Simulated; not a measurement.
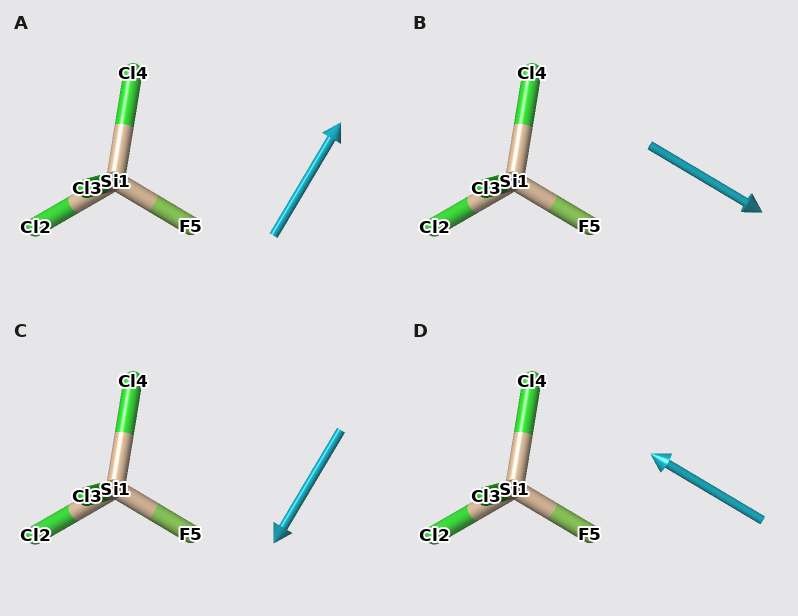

The same molecule four times, each with an arrow. Computed geometry: PBE0-D4/def2-TZVP optimisation. Level of theory: RKS PBE0-D4/def2-TZVP.

Which arrow points along the dipole moment, from the negative to the positive end?

D. The dipole moment is 0.55 D; it points from the side of F5 to the side of Cl2, Cl3, Cl4 (the outermost atoms at the two ends).

The PBE0-D4/def2-TZVP relaxation behind this (5 atoms in its input) took 6.5 s (wall time) on 8 threads of Arm Neoverse V2. The host was shared, and the program was a development build.
